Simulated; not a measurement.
## CH4Ga: geometry relaxation

CH4Ga, multiplicity 2, computed with HF/6-31G*, UHF.

The geometry comes from this level: PBE0-D4/def2-TZVP. Figures and captions count atoms from 1; the log counts them from 0 in places.

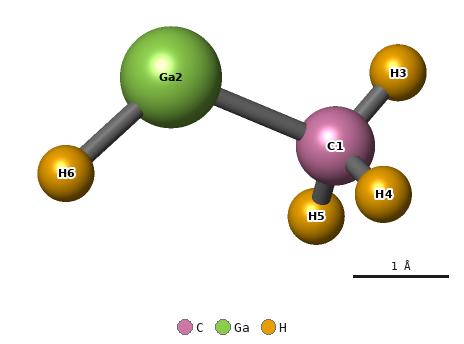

Figure 1. The starting structure (ball-and-stick view, seen at a tilt; atoms are numbered from 1 in the order of the input). Sticks mark near contacts.

Input
```yaml
crystal:
  periodic: [false, false, false]
  atoms:
    - symbol: C
      position_ang: [-0.029300, -0.418300, -0.518000]
    - symbol: Ga
      position_ang: [0.685700, 0.372600, 1.162100]
    - symbol: H
      position_ang: [0.574700, -1.243100, -0.892900]
    - symbol: H
      position_ang: [-1.046400, -0.775600, -0.328700]
    - symbol: H
      position_ang: [-0.085700, 0.364700, -1.280300]
    - symbol: H
      position_ang: [-0.056900, 1.635600, 1.811600]
basis:
  gaussian: {orbitals: "6-31G*", fitting: {mean_field: def2-universal-jkfit}}
magnetization: {spin_polarized: true, initial_magnetization: 1}
hamiltonian: {xc: hf}
accuracy: low
scf: {lower_state_search: light}
relax: {}
output: {orbitals: {seedname: orbitals}}
```

Hardware: 1 thread of Arm Neoverse V1, 24 GiB of memory available, shared host.

Run as:
```bash
dft run job.yaml --threads 1 --pin off --max-ram 2610MiB --events-out events.jsonl --progress --plain --runs-dir runs
```

What the program printed
```
The last accepted step is kept in runs//last_step.txt (removed where the run ends without a failure and the disk answers)
Functional definition: HF
  name "HF"
  exchange = exact_x
  correlation = 0
413 factors; integrals over basis functions are off by at most 9.4e-2 eV
mean field evaluation 1: about -53417.4546 eV, gradient 1.5e1 eV
mean field evaluation 2: about -53418.7947 eV, gradient 7.0e0 eV
mean field evaluation 4: about -53419.1453 eV, gradient 7.5e-1 eV
mean field evaluation 8: about -53419.1560 eV, gradient 2.3e-5 eV
mean field -53419.15599667 eV, -1963.1177740732 hartree, gradient 2.3e-5 eV, S^2 0.754801; 0 other end points of the search recorded, 0 dependent functions left out
the calculation of the forces begins
reference -53419.15599667 eV, -1963.1177740732 hartree; 21, 20 occupied and 37, 38 virtual orbitals, 413 factors
relax step   1: F+E_penalty+E_count = -53419.15599667 eV  Δ(F+E_penalty+E_count) = +0.000e0 eV  max|allowed force component| = 2.460e-1 eV/Å  Δτ_max = 0.0000 Å  (36 SCF iters, accepted)
these checks for a lower state are left out or cut short: starts, cluster_reference, orbital_swaps, neighbouring_geometries, increment
413 factors; integrals over basis functions are off by at most 9.4e-2 eV
mean field -53419.16159058 eV, -1963.1179796457 hartree, gradient 8.6e-6 eV, S^2 0.754940; 0 other end points of the search recorded, 0 dependent functions left out
the calculation of the forces begins
reference -53419.16159058 eV, -1963.1179796457 hartree; 21, 20 occupied and 37, 38 virtual orbitals, 413 factors
relax step   2: F+E_penalty+E_count = -53419.16159058 eV  Δ(F+E_penalty+E_count) = -5.594e-3 eV  max|allowed force component| = 1.251e-1 eV/Å  Δτ_max = 0.0158 Å  (29 SCF iters, accepted)
these checks for a lower state are left out or cut short: starts, cluster_reference, orbital_swaps, neighbouring_geometries, increment
413 factors; integrals over basis functions are off by at most 9.4e-2 eV
mean field -53419.16196373 eV, -1963.1179933585 hartree, gradient 1.5e-5 eV, S^2 0.754989; 0 other end points of the search recorded, 0 dependent functions left out
the calculation of the forces begins
reference -53419.16196373 eV, -1963.1179933585 hartree; 21, 20 occupied and 37, 38 virtual orbitals, 413 factors
relax step   3: F+E_penalty+E_count = -53419.16196373 eV  Δ(F+E_penalty+E_count) = -3.731e-4 eV  max|allowed force component| = 3.185e-2 eV/Å  Δτ_max = 0.0076 Å  (29 SCF iters, accepted)
these checks for a lower state are left out or cut short: starts, cluster_reference, orbital_swaps, neighbouring_geometries, increment
413 factors; integrals over basis functions are off by at most 9.4e-2 eV
mean field evaluation 16: about -53419.1620 eV, gradient 3.0e-5 eV
mean field -53419.16201623 eV, -1963.1179952878 hartree, gradient 3.0e-5 eV, S^2 0.755004; 0 other end points of the search recorded, 0 dependent functions left out
the calculation of the forces begins
reference -53419.16201623 eV, -1963.1179952878 hartree; 21, 20 occupied and 37, 38 virtual orbitals, 413 factors
relax step   4: F+E_penalty+E_count = -53419.16201623 eV  Δ(F+E_penalty+E_count) = -5.250e-5 eV  max|allowed force component| = 2.637e-3 eV/Å  Δτ_max = 0.0020 Å  (24 SCF iters, accepted)
```

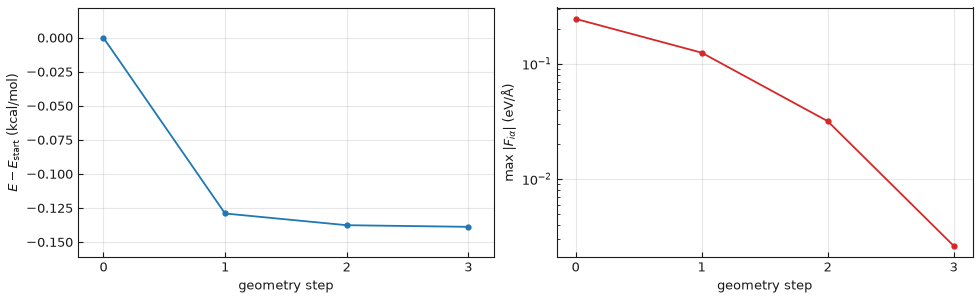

Figure 2. Progress of the relaxation, step by step (the first geometry is step 0 here and step 1 in the log).

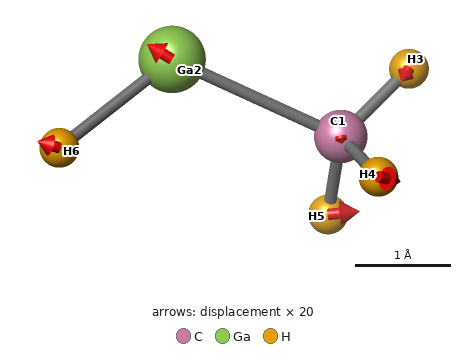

Figure 3. The starting structure with the displacements as red arrows, magnified 20 times (ball-and-stick view, seen at a tilt). The two geometries are laid on each other by the best rigid fit. H5 moves most after the best rigid fit: 0.017 Å. By element the largest moves are H 0.017 Å, Ga 0.016 Å, C 0.004 Å. Among the contacts that change: C1–Ga2 1.990 → 2.007 Å, C1–H4 1.095 → 1.088 Å, C1–H3 1.089 → 1.083 Å. The energy falls by 0.14 kcal/mol in 3 geometry steps. The largest force component goes from 0.25 to 0.0026 eV/Å. (Atoms are counted from 1 in the order of the input.)

```
413 factors; integrals over basis functions are off by at most 9.4e-2 eV
mean field -53419.16201623 eV, -1963.1179952878 hartree, gradient 3.0e-5 eV, S^2 0.755004; 1 other end points of the search recorded, 0 dependent functions left out
the calculation of the forces begins
reference -53419.16201623 eV, -1963.1179952878 hartree; 21, 20 occupied and 37, 38 virtual orbitals, 413 factors
Total energy: -53419.16201623 eV, -1963.1179952878 hartree
Atom 0 at    -0.032806    -0.416900    -0.519447 Å, force    -0.002637    -0.000347    -0.000341 eV/Å
Atom 1 at     0.693963     0.378136     1.174029 Å, force     0.001168     0.000350    -0.001272 eV/Å
Atom 2 at     0.568529    -1.237288    -0.891208 Å, force     0.001830    -0.001495     0.000367 eV/Å
Atom 3 at    -1.043273    -0.779558    -0.344328 Å, force    -0.000945     0.000099     0.001140 eV/Å
Atom 4 at    -0.089803     0.350191    -1.288175 Å, force     0.001398     0.001700    -0.000503 eV/Å
Atom 5 at    -0.054510     1.641318     1.822928 Å, force    -0.000813    -0.000306     0.000608 eV/Å
Dipole moment:     0.001659    -0.076283    -0.085946 e Å
```

Trajectory as extended XYZ (Å, eV, eV/Å), 4 frames, from step=1 to step=4
```
6
Properties=species:S:1:pos:R:3:forces:R:3 step=1 energy=-53419.15600
C    -0.0293   -0.4183   -0.5180   -0.1599  -0.0717  -0.2460
Ga    0.6857    0.3726    1.1621    0.1474   0.0556   0.2168
H     0.5747   -1.2431   -0.8929   -0.1640   0.1759   0.0421
H    -1.0464   -0.7756   -0.3287    0.2178   0.0492  -0.1247
H    -0.0857    0.3647   -1.2803   -0.0152  -0.2334   0.1099
H    -0.0569    1.6356    1.8116   -0.0261   0.0243   0.0020
6
Properties=species:S:1:pos:R:3:forces:R:3 step=2 energy=-53419.16159
C    -0.0309   -0.4151   -0.5156   -0.0748  -0.0476  -0.1251
Ga    0.6956    0.3751    1.1742    0.0071   0.0318   0.0402
H     0.5683   -1.2364   -0.8911   -0.0097   0.0186   0.0118
H    -1.0436   -0.7782   -0.3435    0.0527   0.0160   0.0127
H    -0.0910    0.3516   -1.2868    0.0200  -0.0243   0.0472
H    -0.0563    1.6389    1.8167    0.0047   0.0055   0.0133
6
Properties=species:S:1:pos:R:3:forces:R:3 step=3 energy=-53419.16196
C    -0.0317   -0.4171   -0.5186   -0.0307  -0.0042  -0.0319
Ga    0.6931    0.3784    1.1743    0.0118   0.0005   0.0099
H     0.5677   -1.2378   -0.8930    0.0094   0.0027   0.0127
H    -1.0427   -0.7796   -0.3445    0.0061   0.0027   0.0062
H    -0.0899    0.3499   -1.2877    0.0056   0.0011   0.0067
H    -0.0544    1.6422    1.8233   -0.0022  -0.0028  -0.0037
6
Properties=species:S:1:pos:R:3:forces:R:3 step=4 energy=-53419.16202
C    -0.0328   -0.4169   -0.5194   -0.0026  -0.0003  -0.0003
Ga    0.6940    0.3781    1.1740    0.0012   0.0003  -0.0013
H     0.5685   -1.2373   -0.8912    0.0018  -0.0015   0.0004
H    -1.0433   -0.7796   -0.3443   -0.0009   0.0001   0.0011
H    -0.0898    0.3502   -1.2882    0.0014   0.0017  -0.0005
H    -0.0545    1.6413    1.8229   -0.0008  -0.0003   0.0006
```

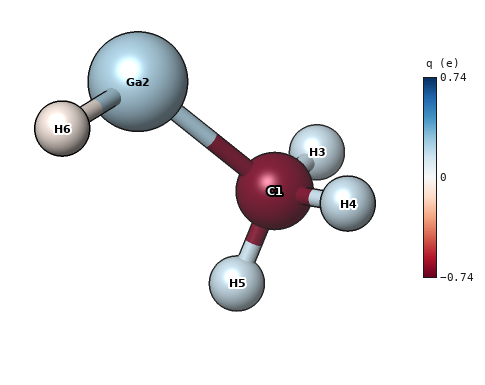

Figure 4. Mulliken charges, as the colour of each atom (ball-and-stick view, seen at a tilt; atoms are numbered from 1 in the order of the input). By element: C −0.71, Ga +0.24 and H −0.06 to +0.18 e.

Summary

| quantity | value |
| --- | --- |
| outcome | converged |
| total energy | −1963.117995 hartree |
| basis functions | 58 |
| largest force | 0.003 eV/Å |
| ⟨S²⟩ | 0.755 |
| SCF solution under orbital rotations | stable |
| HOMO (either spin) | −7.74 eV |
| LUMO (either spin) | 0.94 eV |
| dipole moment | 0.55 D |
| wall time | 2.9 s |
| peak memory | 0.1 GiB |

The input asks for low accuracy.
